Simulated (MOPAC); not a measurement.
**A workflow on BGeH4F (SMILES F[BH][GeH3])**

Aim: a geometry optimisation (singlet BGeH4F, AM1), then the harmonic vibrations (singlet BGeH4F, AM1), then the charge distribution (singlet BGeH4F, AM1), then the energy (triplet BGeH4F, AM1), then a structure relaxation (triplet BGeH4F, AM1) of BFGeH4. 

The calculation is run with MOPAC 23.2.5.

6 further runs of the same task are left out: 3 that didn't finish, 3 set aside as unsound or not needed.

**1. The molecule**

BGeH4F has 7 atoms, charge 0, and is taken as a singlet. SMILES: `F[BH][GeH3]`. All atoms were displaced at random from a relaxed shape. The run starts from this shape.

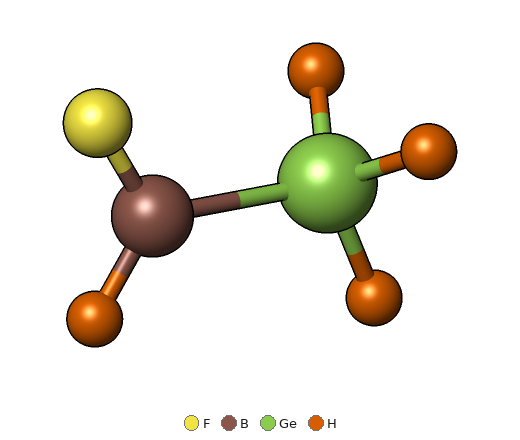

Viewed from a chosen angle; fluorine yellow, boron brown, germanium green, hydrogen orange.

**2. A geometry optimisation at AM1 (run 1)**

File job.mop:

```
AM1 BFGS CYCLES=300 GNORM=0.5 THREADS=1 AUX(PRECISION=6)
BFGeH4

F     -1.583307 1    -1.409578 1     0.501775 1
B     -0.326394 1    -1.175177 1     0.186673 1
Ge     0.295587 1     0.800030 1    -0.189729 1
H      0.421852 1    -2.165633 1     0.111870 1
H      1.745097 1     0.877626 1    -0.570130 1
H      0.134044 1     1.635075 1     1.091103 1
H     -0.579904 1     1.404474 1    -1.216585 1
```

Started as:

```bash
$ mopac job.mop
```

job.out:

```text
MOPAC v23.2.5
AM1 CALCULATION RESULTS
[...]
 *  GNORM      - EXIT WHEN GRADIENT NORM DROPS BELOW 0.500
[...]
           Empirical Formula: H4 F B Ge  =     7 atoms
      MOLECULAR POINT GROUP   :   Cs
[...]
 CYCLE:     1 TIME:   0.004 TIME LEFT:  2.00D  GRAD.:    40.451 HEAT: -54.10185
[...]
 CYCLE:    15 TIME:   0.004 TIME LEFT:  2.00D  GRAD.:     0.565 HEAT: -56.75199
[...]
     SCF FIELD WAS ACHIEVED
[...]
          FINAL HEAT OF FORMATION =        -56.75256 KCAL/MOL =    -237.45271 KJ/MOL
          COSMO AREA              =        104.90 SQUARE ANGSTROMS
          COSMO VOLUME            =         91.72 CUBIC ANGSTROMS
          GRADIENT NORM           =          0.19026          =       0.07191 PER ATOM
          IONIZATION POTENTIAL    =          9.938804 EV
          HOMO LUMO ENERGIES (EV) =         -9.939  0.079
          NO. OF FILLED LEVELS    =          9
          MOLECULAR WEIGHT        =        106.4300         POINT GROUP:  C1
[...]
                             CARTESIAN COORDINATES
   1    F       -1.569771186    -1.432995611     0.499444817
   2    B       -0.349582794    -1.153537324     0.174869560
   3   Ge        0.302263771     0.716588827    -0.144129096
   4    H        0.440003914    -2.045419854     0.055729330
   5    H        1.773093721     0.584007731    -0.609274903
   6    H        0.187148368     1.468854168     1.202866160
   7    H       -0.596917469     1.339175315    -1.238389706
           Empirical Formula: H4 F B Ge  =     7 atoms
      MOLECULAR POINT GROUP   :   C1
[...]
              NET ATOMIC CHARGES AND DIPOLE CONTRIBUTIONS
  ATOM NO.   TYPE          CHARGE      No. of ELECS.   s-Pop       p-Pop
    1          F          -0.127690        7.1277     1.86981     5.25788
    2          B           0.315402        2.6846     1.23442     1.45018
    3         Ge          -0.329511        4.3295     0.94988     3.37963
    4          H          -0.034260        1.0343     1.03426
    5          H           0.059211        0.9408     0.94079
    6          H           0.058483        0.9415     0.94152
    7          H           0.058365        0.9416     0.94163
 DIPOLE           X         Y         Z       TOTAL
 POINT-CHG.     0.272    -0.712    -0.005     0.762
 HYBRID        -0.217     0.168     0.045     0.278
 SUM            0.055    -0.544     0.040     0.548
[...]
 * JOB ENDED NORMALLY *
[...]
```

It took 0.06 s on 1 thread of Arm Neoverse N1, shared host.

Steps, from the record of the run:

| step | energy from the first frame kept (eV) | largest force (eV/Å) |
| --- | --- | --- |
| 0 | 0.0000 | 1.1552 |
| 1 | -0.0414 | 0.9769 |
| 2 | -0.0729 | 0.3130 |
| 3 | -0.1041 | 0.2897 |
| 4 | -0.1078 | 0.1972 |
| 5 | -0.1105 | 0.1379 |
| 6 | -0.1122 | 0.1011 |
| 7 | -0.1136 | 0.0702 |
| 8 | -0.1143 | 0.0713 |
| 9 | -0.1145 | 0.0338 |
| 10 | -0.1147 | 0.0260 |
| 11 | -0.1148 | 0.0217 |
| 12 | -0.1148 | 0.0118 |
| 13 | -0.1148 | 0.0196 |
| 14 | -0.1149 | 0.0179 |

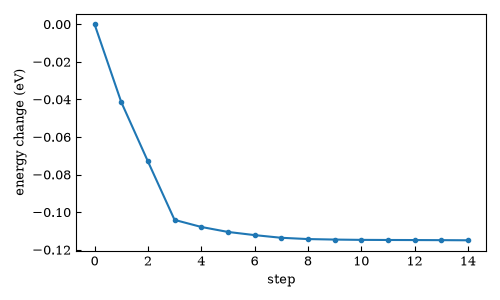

Energy along the run.

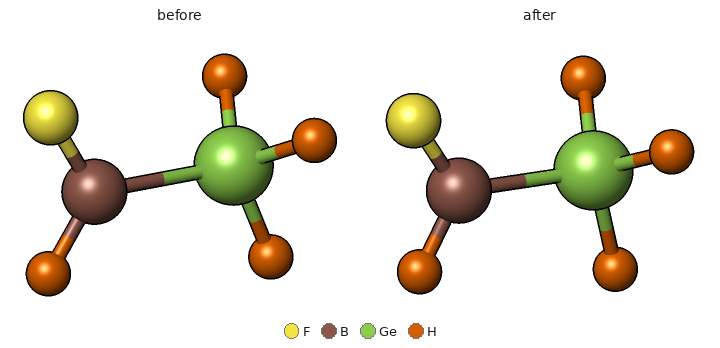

Before and after, at one scale.

After the run. Bond lengths: F1–B2 1.293 Å, B2–Ge3 2.006 Å, B2–H4 1.197 Å, Ge3–H5 1.548 Å, Ge3–H6 1.547 Å, Ge3–H7 1.547 Å. Angles: F1–B2–Ge3 123.2°, F1–B2–H4 119.1°, Ge3–B2–H4 117.7°, B2–Ge3–H5 106.1°, B2–Ge3–H6 106.9°, B2–Ge3–H7 107.4°, H5–Ge3–H6 112.0°, H5–Ge3–H7 112.0°, H6–Ge3–H7 112.1°.

**3. Vibrational wavenumbers at AM1 (run 2)**

File bfgeh4.mop:

```
AM1 FORCE ISOTOPE THERMO THREADS=1 AUX(PRECISION=6)
job BFGeH4

F     -1.569771 1    -1.432996 1     0.499445 1
B     -0.349583 1    -1.153537 1     0.174870 1
Ge     0.302264 1     0.716589 1    -0.144129 1
H      0.440004 1    -2.045420 1     0.055729 1
H      1.773094 1     0.584008 1    -0.609275 1
H      0.187148 1     1.468854 1     1.202866 1
H     -0.596917 1     1.339175 1    -1.238390 1
```

Started as:

```bash
$ mopac bfgeh4.mop
```

bfgeh4.out:

```text
MOPAC v23.2.5
AM1 CALCULATION RESULTS
[...]
           Empirical Formula: H4 F B Ge  =     7 atoms
      MOLECULAR POINT GROUP   :   C1
[...]
 DIPOLE           X         Y         Z       TOTAL
 POINT-CHG.     0.104    -0.755     0.002     0.762
 HYBRID        -0.180     0.212     0.006     0.278
 SUM           -0.076    -0.543     0.008     0.548
          GRADIENT NORM =   0.18791
[...]
          ZERO POINT ENERGY      23.120 KCAL/MOL
[...]
 FREQUENCY            22.01         F 1 -- B 2         +23.3% (999.0%)      0.0%
[...]
 FREQUENCY           257.62         B 2 -- Ge3         +42.8% (222.1%)     29.2%
[...]
 FREQUENCY          1944.89         Ge3 -- H 5         +40.1% ( 63.4%)     99.3%
[...]
 FREQUENCY          1959.64         Ge3 -- H 5         +59.7% ( 77.3%)     99.7%
[...]
 FREQUENCY          1961.41         Ge3 -- H 6         +51.4% ( 71.8%)     99.2%
[...]
 FREQUENCY          3192.29         B 2 -- H 4         +97.0% (100.0%)     99.8%
[...]
   TEMP. (K)   PARTITION FUNCTION   H.O.F.    ENTHALPY  HEAT CAPACITY ENTROPY
                                   KCAL/MOL   CAL/MOLE    CAL/K/MOL  CAL/K/MOL
 298.00  VIB.     0.2528D+02                  1745.1173    12.0040    12.2746
         ROT.     0.4553D+05                   888.2803     2.9808    24.2959
         INT.     0.1151D+07                  2633.3976    14.9848    36.5705
         TRA.     0.1062D+28                  1480.4672     4.9680    39.9015
         TOT.                      -56.753    4113.8648    19.9528    76.4721
 200.00  VIB.     0.9751D+01                   753.0517     8.0060     8.2909
         ROT.     0.2503D+05                   596.1613     2.9808    23.1072
[...]
           FORCE CONSTANT IN CARTESIAN COORDINATES (Millidynes/A)
    ATOM   CHEMICAL       X               Y               Z
   NUMBER   SYMBOL  FORCE CONSTANT  FORCE CONSTANT  FORCE CONSTANT
      1       F       14.991556        0.595934        0.176839
      2       B       16.329384        6.047403        1.425400
      3      Ge        3.720205        3.542478        3.651596
      4       H        1.863677        4.225661        0.184556
      5       H        2.043453        0.324306        0.150592
      6       H        0.207197        0.589198        1.709913
      7       H        0.306253        0.748987        1.452012
[...]
 * JOB ENDED NORMALLY *
[...]
```

Wall time 0.1 s (1 thread of Arm Neoverse N1, shared host).

**4. The charge distribution at AM1 (run 3)**

File mol.mop:

```
AM1 PL BONDS LOCALIZE 1SCF AUX(PRECISION=6) T=10M THREADS=1
job BFGeH4

F     -1.569771 1    -1.432996 1     0.499445 1
B     -0.349583 1    -1.153537 1     0.174870 1
Ge     0.302264 1     0.716589 1    -0.144129 1
H      0.440004 1    -2.045420 1     0.055729 1
H      1.773094 1     0.584008 1    -0.609275 1
H      0.187148 1     1.468854 1     1.202866 1
H     -0.596917 1     1.339175 1    -1.238390 1
```

Started as:

```bash
$ mopac mol.mop
```

mol.out:

```text
MOPAC v23.2.5
AM1 CALCULATION RESULTS
[...]
           Empirical Formula: H4 F B Ge  =     7 atoms
      MOLECULAR POINT GROUP   :   C1
[...]
     SCF FIELD WAS ACHIEVED
[...]
          FINAL HEAT OF FORMATION =        -56.75255 KCAL/MOL =    -237.45268 KJ/MOL
          COSMO AREA              =        104.90 SQUARE ANGSTROMS
          COSMO VOLUME            =         91.72 CUBIC ANGSTROMS
          IONIZATION POTENTIAL    =          9.938720 EV
          HOMO LUMO ENERGIES (EV) =         -9.939  0.079
          NO. OF FILLED LEVELS    =          9
          MOLECULAR WEIGHT        =        106.4300         POINT GROUP:  C1
[...]
                             CARTESIAN COORDINATES
   1    F       -1.569771000    -1.432996000     0.499445000
   2    B       -0.349583000    -1.153537000     0.174870000
   3   Ge        0.302264000     0.716589000    -0.144129000
   4    H        0.440004000    -2.045420000     0.055729000
   5    H        1.773094000     0.584008000    -0.609275000
   6    H        0.187148000     1.468854000     1.202866000
   7    H       -0.596917000     1.339175000    -1.238390000
           Empirical Formula: H4 F B Ge  =     7 atoms
      MOLECULAR POINT GROUP   :   C1
[...]
              NET ATOMIC CHARGES AND DIPOLE CONTRIBUTIONS
  ATOM NO.   TYPE          CHARGE      No. of ELECS.   s-Pop       p-Pop
    1          F          -0.127668        7.1277     1.86981     5.25786
    2          B           0.315151        2.6848     1.23444     1.45041
    3         Ge          -0.328751        4.3288     0.94986     3.37890
    4          H          -0.034288        1.0343     1.03429
    5          H           0.059046        0.9410     0.94095
    6          H           0.058315        0.9417     0.94169
    7          H           0.058197        0.9418     0.94180
 DIPOLE           X         Y         Z       TOTAL
 POINT-CHG.     0.272    -0.711    -0.005     0.761
 HYBRID        -0.217     0.167     0.045     0.278
 SUM            0.055    -0.543     0.040     0.547
[...]
 * JOB ENDED NORMALLY *
[...]
```

Wall time 0.04 s (1 thread of Arm Neoverse N1, shared host).

Atomic charges (e):

| atom | program's own |
| --- | --- |
| F1 | -0.128 |
| B2 | +0.315 |
| Ge3 | -0.329 |
| H4 | -0.034 |
| H5 | +0.059 |
| H6 | +0.058 |
| H7 | +0.058 |

**5. The triplet: a single-point energy at AM1 (run 4)**

File bfgeh4.mop:

```
am1 uhf triplet 1scf disp aux(precision=6) t=10m threads=1
BFGeH4, AM1

F -1.569771 1 -1.432996 1 0.499445 1
B -0.349583 1 -1.153537 1 0.174870 1
Ge 0.302264 1 0.716589 1 -0.144129 1
H 0.440004 1 -2.045420 1 0.055729 1
H 1.773094 1 0.584008 1 -0.609275 1
H 0.187148 1 1.468854 1 1.202866 1
H -0.596917 1 1.339175 1 -1.238390 1
```

Started as:

```bash
$ mopac bfgeh4.mop
```

bfgeh4.out:

```text
MOPAC v23.2.5
AM1 CALCULATION RESULTS
[...]
           Empirical Formula: H4 F B Ge  =     7 atoms
      MOLECULAR POINT GROUP   :   C1
[...]
     SCF FIELD WAS ACHIEVED
[...]
                              SUM =          1.58223 KCAL/MOL = FINAL HEAT OF FORMATION
          TOTAL ENERGY            =       -689.85560 EV
          ELECTRONIC ENERGY       =      -1409.23883 EV
          CORE-CORE REPULSION     =        719.38324 EV
          COSMO AREA              =        104.90 SQUARE ANGSTROMS
          COSMO VOLUME            =         91.72 CUBIC ANGSTROMS
          IONIZATION POTENTIAL    =          7.416475 EV
          ALPHA SOMO LUMO (EV)    =         -7.416  1.030
          BETA  SOMO LUMO (EV)    =        -11.283 -2.548
          NO. OF ALPHA ELECTRONS  =         10
          NO. OF BETA  ELECTRONS  =          8
          MOLECULAR WEIGHT        =        106.4300         POINT GROUP:  C1
[...]
                             CARTESIAN COORDINATES
   1    F       -1.569771000    -1.432996000     0.499445000
   2    B       -0.349583000    -1.153537000     0.174870000
   3   Ge        0.302264000     0.716589000    -0.144129000
   4    H        0.440004000    -2.045420000     0.055729000
   5    H        1.773094000     0.584008000    -0.609275000
   6    H        0.187148000     1.468854000     1.202866000
   7    H       -0.596917000     1.339175000    -1.238390000
           Empirical Formula: H4 F B Ge  =     7 atoms
      MOLECULAR POINT GROUP   :   C1
[...]
              NET ATOMIC CHARGES AND DIPOLE CONTRIBUTIONS
  ATOM NO.   TYPE          CHARGE      No. of ELECS.   s-Pop       p-Pop
    1          F          -0.106470        7.1065     1.87013     5.23634
    2          B           0.187404        2.8126     1.53832     1.27428
    3         Ge          -0.063640        4.0636     0.95276     3.11088
    4          H          -0.010849        1.0108     1.01085
    5          H          -0.002559        1.0026     1.00256
    6          H          -0.001947        1.0019     1.00195
    7          H          -0.001940        1.0019     1.00194
 DIPOLE           X         Y         Z       TOTAL
 POINT-CHG.     0.355    -0.451    -0.049     0.576
 HYBRID        -0.319    -0.449     0.120     0.564
 SUM            0.036    -0.901     0.071     0.904
[...]
                    (S**2)  =    2.016057
[...]
 * JOB ENDED NORMALLY *
[...]
```

Wall time 0.04 s (1 thread of Arm Neoverse N1, shared host).

**6. The triplet: a structure relaxation at AM1 (run 5)**

File job.mop:

```
am1 cycles=200 gnorm=0.5 triplet uhf ef threads=1 aux(precision=6)
BFGeH4

F -1.569771 1 -1.432996 1 0.499445 1
B -0.349583 1 -1.153537 1 0.174870 1
Ge 0.302264 1 0.716589 1 -0.144129 1
H 0.440004 1 -2.045420 1 0.055729 1
H 1.773094 1 0.584008 1 -0.609275 1
H 0.187148 1 1.468854 1 1.202866 1
H -0.596917 1 1.339175 1 -1.238390 1
```

Started as:

```bash
$ mopac job.mop
```

job.out:

```text
MOPAC v23.2.5
AM1 CALCULATION RESULTS
[...]
 *  GNORM      - EXIT WHEN GRADIENT NORM DROPS BELOW 0.500
[...]
           Empirical Formula: H4 F B Ge  =     7 atoms
      MOLECULAR POINT GROUP   :   C1
[...]
 CYCLE:     1 TIME:   0.004 TIME LEFT:  2.00D  GRAD.:   106.457 HEAT:  1.582229
[...]
 CYCLE:    36 TIME:   0.000 TIME LEFT:  2.00D  GRAD.:     0.294 HEAT: -14.87774
[...]
     SCF FIELD WAS ACHIEVED
[...]
          FINAL HEAT OF FORMATION =        -14.87774 KCAL/MOL =     -62.24848 KJ/MOL
          COSMO AREA              =        108.63 SQUARE ANGSTROMS
          COSMO VOLUME            =         95.29 CUBIC ANGSTROMS
          GRADIENT NORM           =          0.29449          =       0.11131 PER ATOM
          IONIZATION POTENTIAL    =          8.256580 EV
          ALPHA SOMO LUMO (EV)    =         -8.257  1.091
          BETA  SOMO LUMO (EV)    =        -11.452 -1.445
          NO. OF ALPHA ELECTRONS  =         10
          NO. OF BETA  ELECTRONS  =          8
          MOLECULAR WEIGHT        =        106.4300         POINT GROUP:  C1
[...]
                             CARTESIAN COORDINATES
   1    F       -1.692563248    -1.832838892     0.488930000
   2    B       -0.631465280    -1.117722151     0.463527247
   3   Ge        0.450921563     0.816162939    -0.202740558
   4    H        0.358749778    -1.345075059    -0.256525675
   5    H        1.919016902     0.724020835    -0.685608017
   6    H        0.270480416     1.411949177     1.215672951
   7    H       -0.550239578     1.329351894    -1.264885992
           Empirical Formula: H4 F B Ge  =     7 atoms
      MOLECULAR POINT GROUP   :   C1
[...]
              NET ATOMIC CHARGES AND DIPOLE CONTRIBUTIONS
  ATOM NO.   TYPE          CHARGE      No. of ELECS.   s-Pop       p-Pop
    1          F          -0.117055        7.1171     1.86646     5.25060
    2          B           0.224227        2.7758     1.50929     1.26648
    3         Ge          -0.081573        4.0816     0.95325     3.12833
    4          H          -0.032612        1.0326     1.03261
    5          H           0.006111        0.9939     0.99389
    6          H           0.005174        0.9948     0.99483
    7          H          -0.004272        1.0043     1.00427
 DIPOLE           X         Y         Z       TOTAL
 POINT-CHG.     0.113    -0.253     0.380     0.470
 HYBRID        -0.221    -0.465    -0.390     0.646
 SUM           -0.108    -0.719    -0.010     0.727
[...]
                    (S**2)  =    2.015807
[...]
 * JOB ENDED NORMALLY *
[...]
```

Run time: 0.1 s. Hardware: 1 thread of Arm Neoverse N1, shared host.

The path in brief:

| step | energy from the first frame kept (eV) | largest force (eV/Å) |
| --- | --- | --- |
| 0 | 0.0000 | 3.5560 |
| 2 | -0.2978 | 0.9394 |
| 4 | -0.4499 | 0.5860 |
| 6 | -0.5100 | 0.5103 |
| 8 | -0.5523 | 0.3438 |
| 10 | -0.5560 | 0.1159 |
| 12 | -0.5621 | 0.2142 |
| 14 | -0.5926 | 0.5227 |
| 16 | -0.6372 | 0.9612 |
| 18 | -0.6544 | 0.7972 |
| 20 | -0.6890 | 0.4583 |
| 22 | -0.7053 | 0.2035 |
| 24 | -0.7083 | 0.0903 |
| 26 | -0.7115 | 0.0780 |
| 28 | -0.7134 | 0.0620 |
| 30 | -0.7136 | 0.0169 |
| 32 | -0.7137 | 0.0135 |
| 34 | -0.7138 | 0.0170 |
| 35 | -0.7138 | 0.0067 |

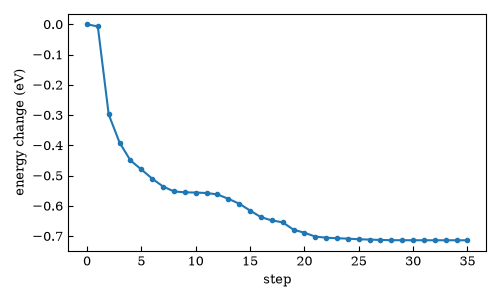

Energy along the run.

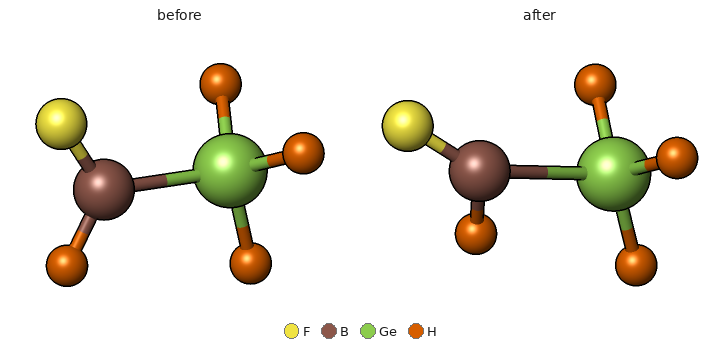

Before and after, at one scale.

After the run. Bond lengths: F1–B2 1.280 Å, B2–Ge3 2.314 Å, B2–H4 1.245 Å, Ge3–H5 1.548 Å, Ge3–H6 1.549 Å, Ge3–H7 1.547 Å. Angles: F1–B2–Ge3 149.4°, F1–B2–H4 124.7°, Ge3–B2–H4 67.3°, B2–Ge3–H5 118.9°, B2–Ge3–H6 90.2°, B2–Ge3–H7 99.9°, H5–Ge3–H6 114.8°, H5–Ge3–H7 114.8°, H6–Ge3–H7 115.2°.

**7. What came out**

| quantity | value |
| --- | --- |
| run 1, AM1: dipole moment | 0.55 D |
| run 1, AM1: HOMO energy | -9.94 eV |
| run 1, AM1: LUMO energy | 0.08 eV |
| run 1, AM1: HOMO–LUMO gap | 10.02 eV |
| run 1, AM1: heat of formation | -56.8 kcal/mol |
| run 2, AM1: lowest harmonic wavenumber | 22 cm⁻¹ |
| run 2, AM1: highest harmonic wavenumber | 3192 cm⁻¹ |
| run 2, AM1: zero-point energy | 96.7 kJ/mol |
| triplet, run 4: total energy | -25.35173 Eh |
| triplet, run 4: dipole moment | 0.90 D |
| triplet, run 4: HOMO energy (over α and β) | -7.42 eV |
| triplet, run 4: LUMO energy (over α and β) | -2.55 eV |
| triplet, run 4: heat of formation | 1.6 kcal/mol |
| triplet, run 4: ⟨S²⟩ | 2.016 |
| triplet, run 5: dipole moment | 0.73 D |
| triplet, run 5: HOMO energy (over α and β) | -8.26 eV |
| triplet, run 5: LUMO energy (over α and β) | -1.45 eV |
| triplet, run 5: heat of formation | -14.9 kcal/mol |
| triplet, run 5: ⟨S²⟩ | 2.016 |
| vertical energy of the triplet above the singlet | 2.530 eV |
| adiabatic energy of the triplet above the singlet (no zero-point term) | 1.816 eV |

**Reading.** At this shape the triplet lies 2.53 eV (58 kcal/mol) above the singlet. The adiabatic energy of the triplet above the singlet (no zero-point term) is 1.82 eV (42 kcal/mol). The optimisation (run 1, AM1) took 14 steps and changed the energy by -0.115 eV. All 15 modes (run 2, AM1) are real, though the softest (22 cm⁻¹) is within numerical noise. The optimisation (triplet, run 5) took 35 steps and changed the energy by -0.714 eV.
